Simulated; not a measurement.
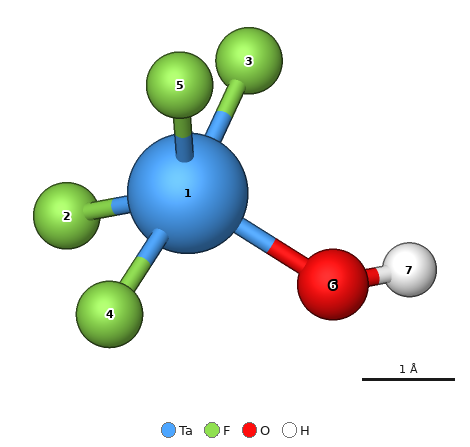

*The starting structure (ball-and-stick view, seen at a tilt; atoms are numbered from 1 in the order of the input). Sticks mark near contacts.*

**TaHOF$_{4}$: molecular dynamics (part 1 of 2)**

The run: molecular dynamics of TaHOF$_{4}$. Method and program: RKS r2SCAN-D4/def2-SVP.

It belongs to a series of runs on one base structure; here: dynamics from the start. Figures and captions count atoms from 1; the log counts them from 0 in places.

The input:
```yaml
crystal:
  periodic: [false, false, false]
  atoms:
    - { symbol: Ta, position_ang: [-0.044159, 0.030539, -0.006593] }
    - { symbol: F, position_ang: [1.812956, -0.198472, 0.039786] }
    - { symbol: F, position_ang: [-0.003776, 0.171343, 1.885426] }
    - { symbol: F, position_ang: [0.040108, 0.072505, -1.893314] }
    - { symbol: F, position_ang: [-0.959972, 1.662593, -0.04242] }
    - { symbol: O, position_ang: [-1.089722, -1.52473, 0.037616] }
    - { symbol: H, position_ang: [-1.456735, -2.057178, 0.755499] }
basis:
  gaussian: { orbitals: def2-SVP }
hamiltonian:
  xc: r2scan
  dispersion: d4
md:
  timestep: 0.25
  n_steps: 100
  ensemble: nve_milne
  temperature: 3000.0
  initial_velocities: maxwell_boltzmann
  seed: 261525
```

Run as:
```bash
dft run input.yaml --threads 2 --pin off --max-ram 3072MiB --backend cpu --events-out ev --progress --plain --runs-dir out
```

Output:
```
Engine: dft, x86_64-unknown-linux-gnu
Functional definition: r2SCAN
  parameter k0 = 0.174
  parameter k1 = 0.065
  parameter a1 = 4.9479
  exchange = r2scan_x(k0 = k0, k1 = k1, a1 = a1)
  correlation = r2scan_c
1097 factors; their error is unknown
mean field evaluation 1: about -14465.0239 eV, gradient 8.4e1 eV
mean field evaluation 2: about -14349.3595 eV, gradient 2.6e2 eV
mean field evaluation 4: about -14476.2293 eV, gradient 2.1e1 eV
mean field evaluation 8: about -14476.9893 eV, gradient 1.0e-1 eV
mean field evaluation 16: about -14476.9330 eV, gradient 8.9e-4 eV
mean field -14476.93303601 eV, -532.0174762557 hartree, gradient 4.0e-5 eV, S^2 0.000000; 0 other end points of the search recorded, 0 dependent functions left out
the calculation of the forces begins
reference -14476.93305967 eV, -532.0174771252 hartree; 29, 29 occupied and 78, 78 virtual orbitals, 1097 factors
md step     0: t =     0.00 fs  T =  3000.0 K  F+E_penalty+E_count = -14476.96149759 eV  E_kin = 1.938900 eV  conserved = -14475.02259761 eV  (29 SCF iters)
these checks for a lower state are left out or cut short: starts, cluster_reference, orbital_swaps, neighbouring_geometries, increment
1097 factors; their error is unknown
mean field -14476.93032842 eV, -532.0173767537 hartree, gradient 1.6e-5 eV, S^2 0.000000; 0 other end points of the search recorded, 0 dependent functions left out
the calculation of the forces begins
reference -14476.93035206 eV, -532.0173776224 hartree; 29, 29 occupied and 78, 78 virtual orbitals, 1097 factors
md step     1: t =     0.25 fs  T =  2995.8 K  F+E_penalty+E_count = -14476.95879276 eV  E_kin = 1.936203 eV  conserved = -14475.02258935 eV  (30 SCF iters)
[... from here on the SCF iterations and repeated set-up lines of each step are left out, up to the last step ...]
md step     2: t =     0.50 fs  T =  2983.3 K  F+E_penalty+E_count = -14476.95070267 eV  E_kin = 1.928109 eV  conserved = -14475.02259354 eV  (30 SCF iters)
md step     3: t =     0.75 fs  T =  2963.4 K  F+E_penalty+E_count = -14476.93782513 eV  E_kin = 1.915224 eV  conserved = -14475.02260136 eV  (30 SCF iters)
md step     4: t =     1.00 fs  T =  2937.5 K  F+E_penalty+E_count = -14476.92107977 eV  E_kin = 1.898486 eV  conserved = -14475.02259411 eV  (30 SCF iters)
md step     5: t =     1.25 fs  T =  2907.3 K  F+E_penalty+E_count = -14476.90157545 eV  E_kin = 1.878982 eV  conserved = -14475.02259332 eV  (30 SCF iters)
md step     6: t =     1.50 fs  T =  2874.6 K  F+E_penalty+E_count = -14476.88048028 eV  E_kin = 1.857880 eV  conserved = -14475.02259988 eV  (30 SCF iters)
md step     7: t =     1.75 fs  T =  2841.3 K  F+E_penalty+E_count = -14476.85890862 eV  E_kin = 1.836314 eV  conserved = -14475.02259488 eV  (30 SCF iters)
md step     8: t =     2.00 fs  T =  2808.7 K  F+E_penalty+E_count = -14476.83783951 eV  E_kin = 1.815245 eV  conserved = -14475.02259441 eV  (30 SCF iters)
md step     9: t =     2.25 fs  T =  2778.0 K  F+E_penalty+E_count = -14476.81805119 eV  E_kin = 1.795453 eV  conserved = -14475.02259789 eV  (30 SCF iters)
md step    10: t =     2.50 fs  T =  2750.2 K  F+E_penalty+E_count = -14476.80007254 eV  E_kin = 1.777476 eV  conserved = -14475.02259605 eV  (30 SCF iters)
md step    11: t =     2.75 fs  T =  2725.6 K  F+E_penalty+E_count = -14476.78416415 eV  E_kin = 1.761568 eV  conserved = -14475.02259596 eV  (30 SCF iters)
md step    12: t =     3.00 fs  T =  2704.2 K  F+E_penalty+E_count = -14476.77030315 eV  E_kin = 1.747707 eV  conserved = -14475.02259570 eV  (30 SCF iters)
md step    13: t =     3.25 fs  T =  2685.4 K  F+E_penalty+E_count = -14476.75817981 eV  E_kin = 1.735583 eV  conserved = -14475.02259703 eV  (30 SCF iters)
md step    14: t =     3.50 fs  T =  2668.5 K  F+E_penalty+E_count = -14476.74722139 eV  E_kin = 1.724624 eV  conserved = -14475.02259725 eV  (30 SCF iters)
md step    15: t =     3.75 fs  T =  2652.1 K  F+E_penalty+E_count = -14476.73662010 eV  E_kin = 1.714027 eV  conserved = -14475.02259347 eV  (30 SCF iters)
md step    16: t =     4.00 fs  T =  2634.7 K  F+E_penalty+E_count = -14476.72538456 eV  E_kin = 1.702786 eV  conserved = -14475.02259810 eV  (30 SCF iters)
md step    17: t =     4.25 fs  T =  2614.6 K  F+E_penalty+E_count = -14476.71242388 eV  E_kin = 1.689825 eV  conserved = -14475.02259862 eV  (30 SCF iters)
md step    18: t =     4.50 fs  T =  2590.2 K  F+E_penalty+E_count = -14476.69665039 eV  E_kin = 1.674058 eV  conserved = -14475.02259221 eV  (30 SCF iters)
md step    19: t =     4.75 fs  T =  2560.0 K  F+E_penalty+E_count = -14476.67711099 eV  E_kin = 1.654512 eV  conserved = -14475.02259877 eV  (30 SCF iters)
md step    20: t =     5.00 fs  T =  2522.9 K  F+E_penalty+E_count = -14476.65313847 eV  E_kin = 1.630540 eV  conserved = -14475.02259890 eV  (31 SCF iters)
md step    21: t =     5.25 fs  T =  2478.6 K  F+E_penalty+E_count = -14476.62449584 eV  E_kin = 1.601904 eV  conserved = -14475.02259156 eV  (31 SCF iters)
md step    22: t =     5.50 fs  T =  2427.5 K  F+E_penalty+E_count = -14476.59149051 eV  E_kin = 1.568892 eV  conserved = -14475.02259883 eV  (30 SCF iters)
md step    23: t =     5.75 fs  T =  2371.1 K  F+E_penalty+E_count = -14476.55501945 eV  E_kin = 1.532420 eV  conserved = -14475.02259927 eV  (31 SCF iters)
md step    24: t =     6.00 fs  T =  2311.5 K  F+E_penalty+E_count = -14476.51650809 eV  E_kin = 1.493915 eV  conserved = -14475.02259315 eV  (30 SCF iters)
md step    25: t =     6.25 fs  T =  2251.5 K  F+E_penalty+E_count = -14476.47773166 eV  E_kin = 1.455132 eV  conserved = -14475.02259929 eV  (31 SCF iters)
md step    26: t =     6.50 fs  T =  2193.9 K  F+E_penalty+E_count = -14476.44052108 eV  E_kin = 1.417921 eV  conserved = -14475.02259981 eV  (29 SCF iters)
md step    27: t =     6.75 fs  T =  2141.1 K  F+E_penalty+E_count = -14476.40642079 eV  E_kin = 1.383824 eV  conserved = -14475.02259638 eV  (30 SCF iters)
md step    28: t =     7.00 fs  T =  2094.7 K  F+E_penalty+E_count = -14476.37637985 eV  E_kin = 1.353781 eV  conserved = -14475.02259926 eV  (30 SCF iters)
md step    29: t =     7.25 fs  T =  2054.7 K  F+E_penalty+E_count = -14476.35055209 eV  E_kin = 1.327953 eV  conserved = -14475.02259921 eV  (30 SCF iters)
md step    30: t =     7.50 fs  T =  2020.2 K  F+E_penalty+E_count = -14476.32828584 eV  E_kin = 1.305687 eV  conserved = -14475.02259841 eV  (30 SCF iters)
md step    31: t =     7.75 fs  T =  1989.3 K  F+E_penalty+E_count = -14476.30829677 eV  E_kin = 1.285699 eV  conserved = -14475.02259730 eV  (30 SCF iters)
md step    32: t =     8.00 fs  T =  1959.4 K  F+E_penalty+E_count = -14476.28896244 eV  E_kin = 1.266366 eV  conserved = -14475.02259691 eV  (31 SCF iters)
md step    33: t =     8.25 fs  T =  1928.0 K  F+E_penalty+E_count = -14476.26867022 eV  E_kin = 1.246072 eV  conserved = -14475.02259848 eV  (31 SCF iters)
md step    34: t =     8.50 fs  T =  1893.1 K  F+E_penalty+E_count = -14476.24611863 eV  E_kin = 1.223523 eV  conserved = -14475.02259544 eV  (31 SCF iters)
md step    35: t =     8.75 fs  T =  1853.5 K  F+E_penalty+E_count = -14476.22051100 eV  E_kin = 1.197915 eV  conserved = -14475.02259552 eV  (31 SCF iters)
md step    36: t =     9.00 fs  T =  1808.8 K  F+E_penalty+E_count = -14476.19163399 eV  E_kin = 1.169036 eV  conserved = -14475.02259837 eV  (30 SCF iters)
md step    37: t =     9.25 fs  T =  1759.6 K  F+E_penalty+E_count = -14476.15982271 eV  E_kin = 1.137227 eV  conserved = -14475.02259553 eV  (31 SCF iters)
md step    38: t =     9.50 fs  T =  1707.0 K  F+E_penalty+E_count = -14476.12585182 eV  E_kin = 1.103256 eV  conserved = -14475.02259598 eV  (31 SCF iters)
md step    39: t =     9.75 fs  T =  1652.8 K  F+E_penalty+E_count = -14476.09079217 eV  E_kin = 1.068194 eV  conserved = -14475.02259812 eV  (32 SCF iters)
md step    40: t =    10.00 fs  T =  1598.7 K  F+E_penalty+E_count = -14476.05585513 eV  E_kin = 1.033259 eV  conserved = -14475.02259629 eV  (31 SCF iters)
md step    41: t =    10.25 fs  T =  1546.7 K  F+E_penalty+E_count = -14476.02226037 eV  E_kin = 0.999664 eV  conserved = -14475.02259660 eV  (31 SCF iters)
md step    42: t =    10.50 fs  T =  1498.6 K  F+E_penalty+E_count = -14475.99112102 eV  E_kin = 0.968525 eV  conserved = -14475.02259648 eV  (30 SCF iters)
md step    43: t =    10.75 fs  T =  1455.6 K  F+E_penalty+E_count = -14475.96335666 eV  E_kin = 0.940759 eV  conserved = -14475.02259738 eV  (30 SCF iters)
md step    44: t =    11.00 fs  T =  1418.9 K  F+E_penalty+E_count = -14475.93964002 eV  E_kin = 0.917043 eV  conserved = -14475.02259743 eV  (31 SCF iters)
md step    45: t =    11.25 fs  T =  1389.1 K  F+E_penalty+E_count = -14475.92035662 eV  E_kin = 0.897762 eV  conserved = -14475.02259445 eV  (31 SCF iters)
md step    46: t =    11.50 fs  T =  1366.2 K  F+E_penalty+E_count = -14475.90558302 eV  E_kin = 0.882984 eV  conserved = -14475.02259858 eV  (30 SCF iters)
md step    47: t =    11.75 fs  T =  1350.0 K  F+E_penalty+E_count = -14475.89508975 eV  E_kin = 0.872491 eV  conserved = -14475.02259833 eV  (31 SCF iters)
md step    48: t =    12.00 fs  T =  1339.6 K  F+E_penalty+E_count = -14475.88834967 eV  E_kin = 0.865757 eV  conserved = -14475.02259279 eV  (31 SCF iters)
md step    49: t =    12.25 fs  T =  1333.7 K  F+E_penalty+E_count = -14475.88456290 eV  E_kin = 0.861963 eV  conserved = -14475.02260008 eV  (32 SCF iters)
md step    50: t =    12.50 fs  T =  1330.8 K  F+E_penalty+E_count = -14475.88271235 eV  E_kin = 0.860113 eV  conserved = -14475.02259947 eV  (32 SCF iters)
md step    51: t =    12.75 fs  T =  1329.2 K  F+E_penalty+E_count = -14475.88163045 eV  E_kin = 0.859039 eV  conserved = -14475.02259141 eV  (32 SCF iters)
md step    52: t =    13.00 fs  T =  1326.8 K  F+E_penalty+E_count = -14475.88009635 eV  E_kin = 0.857495 eV  conserved = -14475.02260124 eV  (32 SCF iters)
md step    53: t =    13.25 fs  T =  1321.9 K  F+E_penalty+E_count = -14475.87696526 eV  E_kin = 0.854365 eV  conserved = -14475.02260027 eV  (32 SCF iters)
md step    54: t =    13.50 fs  T =  1313.2 K  F+E_penalty+E_count = -14475.87131170 eV  E_kin = 0.848721 eV  conserved = -14475.02259049 eV  (32 SCF iters)
md step    55: t =    13.75 fs  T =  1299.7 K  F+E_penalty+E_count = -14475.86258238 eV  E_kin = 0.839981 eV  conserved = -14475.02260142 eV  (31 SCF iters)
md step    56: t =    14.00 fs  T =  1281.3 K  F+E_penalty+E_count = -14475.85072843 eV  E_kin = 0.828128 eV  conserved = -14475.02260044 eV  (32 SCF iters)
md step    57: t =    14.25 fs  T =  1259.0 K  F+E_penalty+E_count = -14475.83628363 eV  E_kin = 0.813692 eV  conserved = -14475.02259126 eV  (32 SCF iters)
md step    58: t =    14.50 fs  T =  1234.3 K  F+E_penalty+E_count = -14475.82035269 eV  E_kin = 0.797751 eV  conserved = -14475.02260173 eV  (31 SCF iters)
md step    59: t =    14.75 fs  T =  1209.8 K  F+E_penalty+E_count = -14475.80447732 eV  E_kin = 0.781876 eV  conserved = -14475.02260117 eV  (30 SCF iters)
md step    60: t =    15.00 fs  T =  1188.0 K  F+E_penalty+E_count = -14475.79038812 eV  E_kin = 0.767794 eV  conserved = -14475.02259378 eV  (32 SCF iters)
md step    61: t =    15.25 fs  T =  1171.4 K  F+E_penalty+E_count = -14475.77967769 eV  E_kin = 0.757076 eV  conserved = -14475.02260206 eV  (31 SCF iters)
md step    62: t =    15.50 fs  T =  1161.8 K  F+E_penalty+E_count = -14475.77345892 eV  E_kin = 0.750857 eV  conserved = -14475.02260172 eV  (30 SCF iters)
md step    63: t =    15.75 fs  T =  1159.7 K  F+E_penalty+E_count = -14475.77211644 eV  E_kin = 0.749520 eV  conserved = -14475.02259635 eV  (30 SCF iters)
md step    64: t =    16.00 fs  T =  1164.5 K  F+E_penalty+E_count = -14475.77521550 eV  E_kin = 0.752615 eV  conserved = -14475.02260077 eV  (30 SCF iters)
md step    65: t =    16.25 fs  T =  1174.4 K  F+E_penalty+E_count = -14475.78159089 eV  E_kin = 0.758991 eV  conserved = -14475.02260030 eV  (31 SCF iters)
md step    66: t =    16.50 fs  T =  1186.8 K  F+E_penalty+E_count = -14475.78960328 eV  E_kin = 0.767007 eV  conserved = -14475.02259664 eV  (31 SCF iters)
md step    67: t =    16.75 fs  T =  1198.9 K  F+E_penalty+E_count = -14475.79747393 eV  E_kin = 0.774876 eV  conserved = -14475.02259803 eV  (30 SCF iters)
md step    68: t =    17.00 fs  T =  1208.4 K  F+E_penalty+E_count = -14475.80360660 eV  E_kin = 0.781009 eV  conserved = -14475.02259810 eV  (30 SCF iters)
md step    69: t =    17.25 fs  T =  1213.4 K  F+E_penalty+E_count = -14475.80683583 eV  E_kin = 0.784240 eV  conserved = -14475.02259607 eV  (30 SCF iters)
md step    70: t =    17.50 fs  T =  1213.0 K  F+E_penalty+E_count = -14475.80655457 eV  E_kin = 0.783958 eV  conserved = -14475.02259665 eV  (30 SCF iters)
md step    71: t =    17.75 fs  T =  1207.1 K  F+E_penalty+E_count = -14475.80272540 eV  E_kin = 0.780128 eV  conserved = -14475.02259742 eV  (30 SCF iters)
md step    72: t =    18.00 fs  T =  1196.4 K  F+E_penalty+E_count = -14475.79580493 eV  E_kin = 0.773209 eV  conserved = -14475.02259591 eV  (30 SCF iters)
md step    73: t =    18.25 fs  T =  1182.1 K  F+E_penalty+E_count = -14475.78661342 eV  E_kin = 0.764016 eV  conserved = -14475.02259704 eV  (30 SCF iters)
md step    74: t =    18.50 fs  T =  1166.0 K  F+E_penalty+E_count = -14475.77618902 eV  E_kin = 0.753591 eV  conserved = -14475.02259761 eV  (31 SCF iters)
md step    75: t =    18.75 fs  T =  1149.7 K  F+E_penalty+E_count = -14475.76564656 eV  E_kin = 0.743052 eV  conserved = -14475.02259486 eV  (31 SCF iters)
md step    76: t =    19.00 fs  T =  1134.9 K  F+E_penalty+E_count = -14475.75605677 eV  E_kin = 0.733459 eV  conserved = -14475.02259748 eV  (31 SCF iters)
md step    77: t =    19.25 fs  T =  1122.9 K  F+E_penalty+E_count = -14475.74835536 eV  E_kin = 0.725758 eV  conserved = -14475.02259764 eV  (31 SCF iters)
md step    78: t =    19.50 fs  T =  1115.1 K  F+E_penalty+E_count = -14475.74327485 eV  E_kin = 0.720681 eV  conserved = -14475.02259369 eV  (30 SCF iters)
md step    79: t =    19.75 fs  T =  1112.0 K  F+E_penalty+E_count = -14475.74129886 eV  E_kin = 0.718700 eV  conserved = -14475.02259846 eV  (31 SCF iters)
md step    80: t =    20.00 fs  T =  1114.1 K  F+E_penalty+E_count = -14475.74264080 eV  E_kin = 0.720043 eV  conserved = -14475.02259794 eV  (31 SCF iters)
md step    81: t =    20.25 fs  T =  1121.2 K  F+E_penalty+E_count = -14475.74723103 eV  E_kin = 0.724639 eV  conserved = -14475.02259237 eV  (32 SCF iters)
md step    82: t =    20.50 fs  T =  1132.8 K  F+E_penalty+E_count = -14475.75471988 eV  E_kin = 0.732120 eV  conserved = -14475.02259948 eV  (31 SCF iters)
md step    83: t =    20.75 fs  T =  1147.9 K  F+E_penalty+E_count = -14475.76449911 eV  E_kin = 0.741901 eV  conserved = -14475.02259829 eV  (31 SCF iters)
md step    84: t =    21.00 fs  T =  1165.3 K  F+E_penalty+E_count = -14475.77573205 eV  E_kin = 0.753141 eV  conserved = -14475.02259131 eV  (31 SCF iters)
md step    85: t =    21.25 fs  T =  1183.4 K  F+E_penalty+E_count = -14475.78740541 eV  E_kin = 0.764805 eV  conserved = -14475.02260040 eV  (31 SCF iters)
md step    86: t =    21.50 fs  T =  1200.4 K  F+E_penalty+E_count = -14475.79840654 eV  E_kin = 0.775808 eV  conserved = -14475.02259873 eV  (32 SCF iters)
md step    87: t =    21.75 fs  T =  1214.7 K  F+E_penalty+E_count = -14475.80761922 eV  E_kin = 0.785028 eV  conserved = -14475.02259076 eV  (32 SCF iters)
md step    88: t =    22.00 fs  T =  1224.6 K  F+E_penalty+E_count = -14475.81404715 eV  E_kin = 0.791446 eV  conserved = -14475.02260127 eV  (32 SCF iters)
md step    89: t =    22.25 fs  T =  1229.1 K  F+E_penalty+E_count = -14475.81695134 eV  E_kin = 0.794352 eV  conserved = -14475.02259908 eV  (31 SCF iters)
md step    90: t =    22.50 fs  T =  1227.6 K  F+E_penalty+E_count = -14475.81598785 eV  E_kin = 0.793397 eV  conserved = -14475.02259108 eV  (31 SCF iters)
md step    91: t =    22.75 fs  T =  1220.4 K  F+E_penalty+E_count = -14475.81131877 eV  E_kin = 0.788717 eV  conserved = -14475.02260159 eV  (32 SCF iters)
```

Time and hardware: the r2SCAN-D4/def2-SVP dynamics run behind this (7 atoms in its input) took 6 min on 2 threads of AMD EPYC 7R32 (Zen 2), with a peak memory of 0.2 GiB. The host was shared, so the time is rough. The program was a development build.
